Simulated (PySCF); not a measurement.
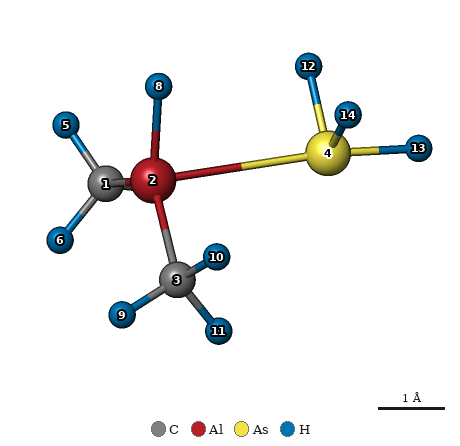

Starting structure of C2H10AlAs. Style: ball-and-stick. Shown from a free direction.

The start comes from GFN2-xTB. Its atoms were then displaced at random by about 0.01 Å.

Method: PBE0-D3(BJ)/def2-SVP geometry optimisation, gas phase in PySCF.

```xyz
14

C    -1.4741   -1.5603   -0.1509
Al   -0.5801    0.1802   -0.5694
C    -0.7331    1.9216    0.3877
As    1.9300   -0.3905    0.4590
H    -1.6747   -2.1317   -1.0739
H    -2.4794   -1.3917    0.3117
H    -0.9123   -2.1860    0.5230
H     0.1702    0.2515   -1.9634
H    -1.6690    2.4568    0.3176
H     0.0554    2.6149    0.0398
H    -0.5464    1.8083    1.4849
H     2.1460   -1.4452   -0.5527
H     3.1579   -0.7442    1.1512
H     2.6026    0.6011   -0.3723
```

> What does the optimiser find from here?

The largest move after the best rigid fit is that of H7, 0.84 Å. By element the largest moves are H 0.84 Å, As 0.56 Å, C 0.15 Å, Al 0.08 Å. Among the contacts that change: Al2–As4 2.772 → 2.668 Å, As4–H13 1.453 → 1.513 Å, As4–H14 1.458 → 1.512 Å, As4–H12 1.477 → 1.512 Å. Bond angles that change, for instance: Al2–As4–H13 172.7° → 122.0°, Al2–As4–H12 91.4° → 120.6°, Al2–As4–H14 93.8° → 118.3°. Among other motions, groups turn about C1–Al2 by about 55°. After 26 geometry steps the energy has fallen by 0.528 eV.

Final geometry:

```xyz
14

C    -1.4464   -1.4567   -0.0562
Al   -0.5652    0.2144   -0.6346
C    -0.6802    1.8304    0.4993
As    1.9704   -0.4166   -0.0944
H    -1.0876   -2.3454   -0.6017
H    -2.5326   -1.3913   -0.2461
H    -1.3284   -1.6521    1.0231
H    -0.2756    0.4159   -2.2043
H    -1.6536    2.3290    0.3435
H     0.0926    2.5811    0.2627
H    -0.6126    1.6034    1.5767
H     2.6292   -1.5987   -0.7691
H     2.4381   -0.7255    1.3115
H     3.0447    0.5970   -0.4180
```

After the run, drawn alike:

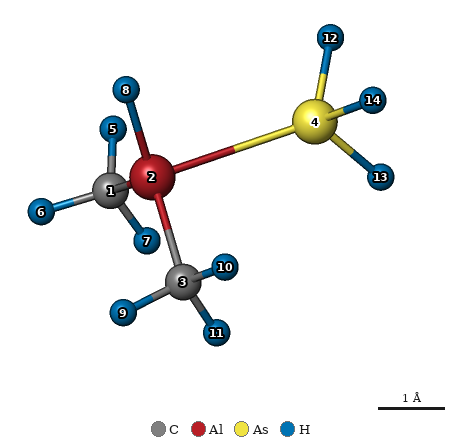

Run time: the PBE0-D3(BJ)/def2-SVP geometry optimisation behind this (14 atoms in its input) took 5.1 min of wall time on one thread of Arm Neoverse N1, with a peak memory of 0.54 GiB. The host was shared, so the time is rough.
